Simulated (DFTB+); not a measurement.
Energy and gradient calculation of ZrHSeF$_{3}$

The run: energy and gradient calculation of ZrHSeF$_{3}$. Method and program: GFN2-xTB, R-SCC, dispersion built in (DFTB+ 25.1).

The geometry comes from this level: GFN2-xTB.

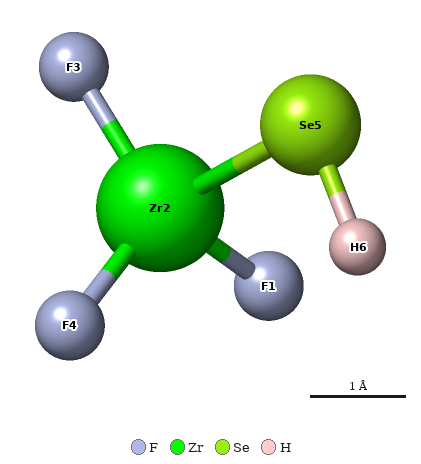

Fig. 1: The input geometry (ball-and-stick view, seen at an oblique angle; atoms are numbered from 1 in the order of the input). Sticks mark near contacts.

The input (dftb_in.hsd):
```
Geometry = xyzFormat {
  <<< "geo.xyz"
}
Hamiltonian = xTB {
  Method = "GFN2-xTB"
  Filling = MethfesselPaxton {
    Temperature [K] = 10
    Order = 2
  }
}
Analysis {
  PrintForces = Yes
}
Options {
  WriteResultsTag = Yes
}
ParserOptions {
  ParserVersion = 14
}
```

File geo.xyz:
```
6

F     -1.927580    -0.092540     0.515410
Zr    -0.148930    -0.569880     0.396190
F      0.684230    -1.069740     1.963950
F      0.180770    -1.591580    -1.105580
Se     0.928160     1.586620    -0.238530
H      0.283340     1.737120    -1.531440
```

Command:
```bash
dftb+ > output.log
```

What the program printed:
```
|  DFTB+ development version (commit: a23bfb2)

Reading input file 'dftb_in.hsd'
Parser version: 14

--------------------------------------------------------------------------------

Processed input in HSD format written to 'dftb_pin.hsd'

Starting initialization...
--------------------------------------------------------------------------------
OpenMP threads:              1
Chosen random seed:          196128857
Current stacksize:           unlimited
Mode:                        Static calculation
Self consistent charges:     Yes
SCC-tolerance:                 0.100000E-04
Max. scc iterations:                    100
Shell resolved Hubbard:      Yes
Spin polarisation:           No
Nr. of up electrons:            16.000000
Nr. of down electrons:          16.000000
Periodic boundaries:         No
Electronic solver:           Relatively robust
Mixer:                       Broyden mixer
Mixing parameter:                  0.200000
Nr. of chrg. vec. in memory:            100
Max. SCC-cycles:                        100
tblite library version:      0.3.0
-> parametrization:          GFN2-xTB
-> repulsion:                Yes
-> dispersion:               Yes
-> halogen bonding:          No
-> electrostatics:           Yes
   -> isotropic:             Yes
   -> anisotropic:           Yes
   -> third-order:           Yes
Electronic temperature:              0.316682E-04 H      0.861734E-03 eV
Initial charges:             Set automatically (system chrg:   0.000E+00)
Included shells:             F:  s, p
                            Zr:  d, s, p
                            Se:  s, p, d
                             H:  s
Extra options:
                             Mulliken analysis
                             Force calculation
Force type                   original

--------------------------------------------------------------------------------

***  Geometry step: 0

 iSCC Total electronic   Diff electronic      SCC error
    1   -0.19723247E+02    0.00000000E+00    0.18617611E+01
    2   -0.19826220E+02   -0.19723247E+02    0.13454760E+01
    3   -0.19881305E+02   -0.10297282E+00    0.63404867E+00
    4   -0.19862943E+02   -0.55085004E-01    0.67931109E+00
    5   -0.19893600E+02    0.18361628E-01    0.21580874E+00
    6   -0.19896657E+02   -0.30656633E-01    0.85504717E-01
    7   -0.19898719E+02   -0.30571071E-02    0.53459321E-01
    8   -0.19899774E+02   -0.20627278E-02    0.99420259E-02
    9   -0.19899841E+02   -0.10544613E-02    0.24950913E-02
   10   -0.19899850E+02   -0.66618951E-04    0.14302156E-02
   11   -0.19899856E+02   -0.91617736E-05    0.74753321E-03
   12   -0.19899862E+02   -0.64047759E-05    0.18291393E-03
   13   -0.19899862E+02   -0.62298000E-05    0.75565842E-04
   14   -0.19899863E+02    0.96590398E-08    0.11423728E-04
   15   -0.19899863E+02   -0.27500908E-06    0.31659742E-05

Total Energy:                      -19.8503413854 H         -540.1553 eV
Extrapolated to 0K:                -19.8503413854 H         -540.1553 eV
Total Mermin free energy:          -19.8503413854 H         -540.1553 eV
Force related energy:              -19.8503413854 H         -540.1553 eV

--------------------------------------------------------------------------------
--------------------------------------------------------------------------------
SCC                                    +       0.00 ( 75.2%)       0.02 ( 94.7%)
--------------------------------------------------------------------------------
Missing                                +       0.00 ( 24.8%)       0.00 (  5.3%)
Total                                  =       0.01 (100.0%)       0.02 (100.0%)
--------------------------------------------------------------------------------
```

File detailed.out:
```
Methfessel-Paxton distribution function order           2

Calculation with static geometry

********************************************************************************
 iSCC Total electronic   Diff electronic      SCC error
   15   -0.19899863E+02   -0.27500908E-06    0.31659742E-05
********************************************************************************

 Total charge:    -0.00000000

 Atomic gross charges (e)
 Atom           Charge
    1      -0.44273826
    2       1.38007593
    3      -0.44552435
    4      -0.44401132
    5      -0.26275555
    6       0.21495355

Nr. of electrons (up):     32.00000000
Atom populations (up)
 Atom       Population
    1       7.44273826
    2       2.61992407
    3       7.44552435
    4       7.44401132
    5       6.26275555
    6       0.78504645

l-shell populations (up)
 Atom Sh.   l       Population
    1   1   0       1.66512985
    1   2   1       5.77760840
    2   1   2       0.55545466
    2   2   0       0.82581781
    2   3   1       1.23865160
    3   1   0       1.66555666
    3   2   1       5.77996769
    4   1   0       1.66554661
    4   2   1       5.77846472
    5   1   0       1.67594951
    5   2   1       4.59593068
    5   3   2      -0.00912464
    6   1   0       0.78504645

Orbital populations (up)
 Atom Sh.   l   m       Population  Label
    1   1   0   0       1.66512985  s
    1   2   1  -1       1.93842984  p_y
    1   2   1   0       1.94130044  p_z
    1   2   1   1       1.89787813  p_x
    2   1   2  -2       0.11696798  d_xy
    2   1   2  -1       0.09560541  d_yz
    2   1   2   0       0.10035227  d_z2
    2   1   2   1       0.12801945  d_xz
    2   1   2   2       0.11450955  d_x2-y2
    2   2   0   0       0.82581781  s
    2   3   1  -1       0.39175932  p_y
    2   3   1   0       0.42642442  p_z
    2   3   1   1       0.42046786  p_x
    3   1   0   0       1.66555666  s
    3   2   1  -1       1.93942432  p_y
    3   2   1   0       1.91001039  p_z
    3   2   1   1       1.93053298  p_x
    4   1   0   0       1.66554661  s
    4   2   1  -1       1.92976970  p_y
    4   2   1   0       1.90752809  p_z
    4   2   1   1       1.94116693  p_x
    5   1   0   0       1.67594951  s
    5   2   1  -1       1.66979672  p_y
    5   2   1   0       1.26033521  p_z
    5   2   1   1       1.66579875  p_x
    5   3   2  -2       0.01276231  d_xy
    5   3   2  -1       0.00119138  d_yz
    5   3   2   0      -0.00469210  d_z2
    5   3   2   1      -0.01086950  d_xz
    5   3   2   2      -0.00751672  d_x2-y2
    6   1   0   0       0.78504645  s

Fermi level:                        -0.3648158662 H           -9.9271 eV
Band energy:                       -19.1227707693 H         -520.3571 eV
TS:                                  0.0000000000 H            0.0000 eV
Band free energy (E-TS):           -19.1227707693 H         -520.3571 eV
Extrapolated E(0K):                -19.1227707693 H         -520.3571 eV
Input / Output electrons (q):     32.0000000000     32.0000000000

Energy H0:                         -19.9581257794 H         -543.0882 eV
Energy SCC:                          0.0582632505 H            1.5854 eV
Total Electronic energy:           -19.8998625289 H         -541.5028 eV
Repulsive energy:                    0.0524705568 H            1.4278 eV
Total energy:                      -19.8503413854 H         -540.1553 eV
Extrapolated to 0:                 -19.8503413854 H         -540.1553 eV
Total Mermin free energy:          -19.8503413854 H         -540.1553 eV
Force related energy:              -19.8503413854 H         -540.1553 eV

Non-constrained calculation

SCC converged

Total Forces
    1      0.000058187053     -0.000026564492      0.000000900411
    2     -0.000121671880     -0.000079628912      0.000033427644
    3      0.000008079743      0.000012904439     -0.000026394027
    4     -0.000001899994      0.000023122949      0.000011422330
    5      0.000092958671      0.000074334706      0.000093641749
    6     -0.000035653594     -0.000004168689     -0.000112998107

Maximal derivative component:        0.121672E-03 au

Dipole moment:   -0.66542262   -1.03303053    0.00711130 au
Dipole moment:   -1.69133572   -2.62570192    0.01807513 Debye
```

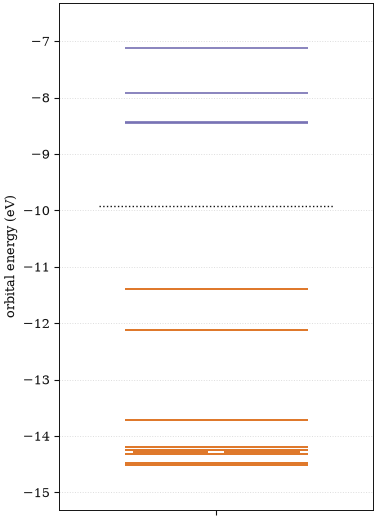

Fig. 2: Orbital energies near the frontier; the dotted line parts filled from empty levels, and levels within 0.02 eV of each other stand side by side. Highest filled −11.39 eV, lowest empty −8.46 eV, 2.93 eV apart.

Summary:

| quantity | value |
| --- | --- |
| outcome | converged |
| Mermin free energy | −19.850341 hartree |
| basis functions | 31 |
| largest force | 0.008 eV/Å |
| HOMO | −11.39 eV |
| LUMO | −8.46 eV |
| dipole moment | 3.12 D |
| hardware | 1 thread of AMD EPYC (Zen 5), 16 GiB of memory available, shared host |
| peak memory | 0.072 GiB |

Settings chosen away from the usual ones: electronic_temperature.

Time and hardware: the DFTB+ run behind this (6 atoms in its input) took 0.04 s of wall time on one thread of AMD EPYC 9R45 (Zen 5). The machine was shared with other jobs.
